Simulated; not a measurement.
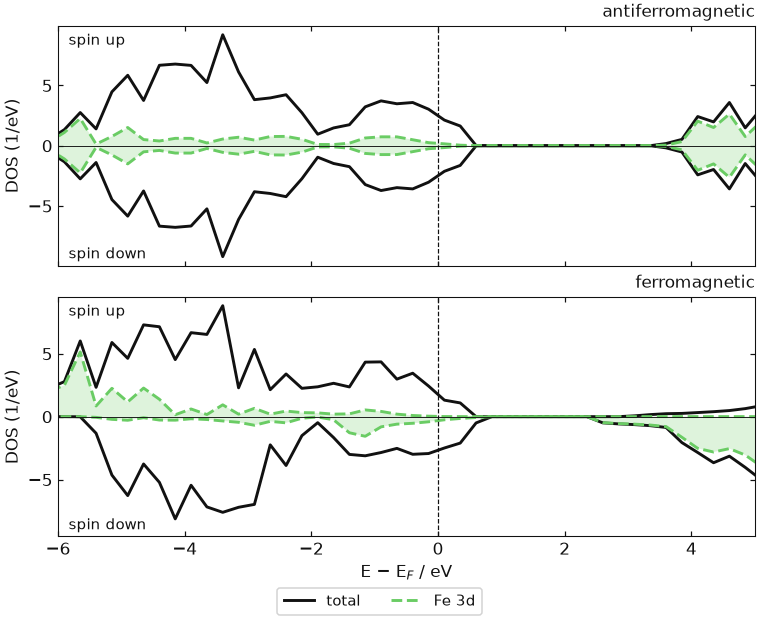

Spin-resolved densities of states of FeCuSO, space group P1, 8 atoms in the cell, a distorted cell, in two magnetic states on the same cell (spin down negative; each from its own Fermi level). Method: DFT with r2SCAN, PAW plane waves, Ueff = 5.22 eV on Cu d; Ueff = 5.04 eV on Fe d, spin-polarised, 5×5×2 k mesh, 500 eV cutoff.

**How does the magnetic order change the electronic structure?**

Antiferromagnetic: net moment 0.0 μB, local moments 7.8 μB in all, metal; ferromagnetic: net moment 8.6 μB, local moments 8.6 μB in all, metal.

**Which of these states is lowest in energy?**

The antiferromagnetic one; the ferromagnetic state lies 15 meV an atom higher. Other orders weren't compared here.

Cost: of two timed runs behind this (inputs of 8 atoms), the shorter took 5.9 min of wall time and the longer 6.7 min, on one thread (processor not recorded). The program was a development build.
